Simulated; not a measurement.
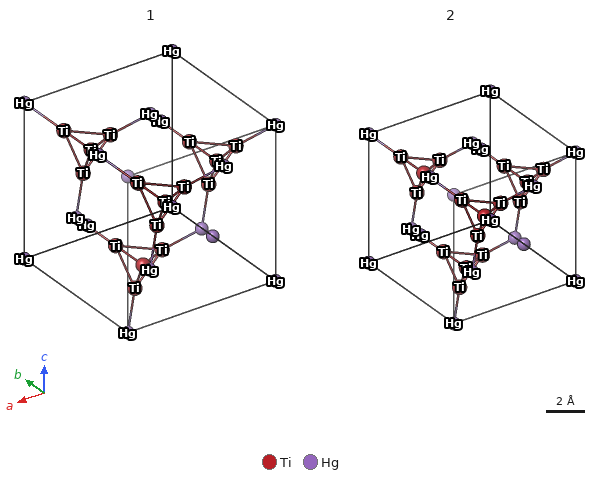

Two geometries of a crystal of Ti₂Hg (a generated structure, set up in F-43m) (coarse preliminary run), drawn at one scale. One is the start of a relaxation, the other its converged end. A ball-and-stick model of the conventional cell (4 times the calculation's cell), seen from a free direction. Lengths and directions refer to the drawn axes.

These are results of an electronic-structure code, DFT PBE, scalar-relativistic, plane waves, PAW, not measurements. Settings: plane-wave cutoff 420 eV; k-point mesh 4 × 4 × 4; occupations gaussian; smearing width 0.1 eV; no spin polarisation; cell and atoms relaxed; force threshold 0.04 eV/Å; at most 70 steps.

Which of the two is the end point?

Answer. Structure 1 is the relaxed one. The energy falls by 1191 meV per atom in 7 accepted moves (9 points after the start). The largest force component goes from 0.93 to 0.022 eV/Å. The pressure goes from 38.76 to −0.23 GPa. At 2 points the geometry stayed and the basis and grid were re-selected for the new cell (energy shift of 64.6 meV per atom at most each time). The largest moves relative to the cell, 0.024 Å, are those of Ti atoms. Hg stays in place. The volume changes by +78.9 %, with a = b = c 7.984 → 9.693 Å (+21.4 %). Among the contacts that change: Hg–Ti 2.156 → 2.641 Å, Ti–Ti 2.125 → 2.541 Å. The space group stays F-43m (No. 216). The run took 43 s on 1 thread of Intel(R) Xeon(R) 6975P-C (Granite Rapids), on a shared host, peak memory 0.53 GiB.
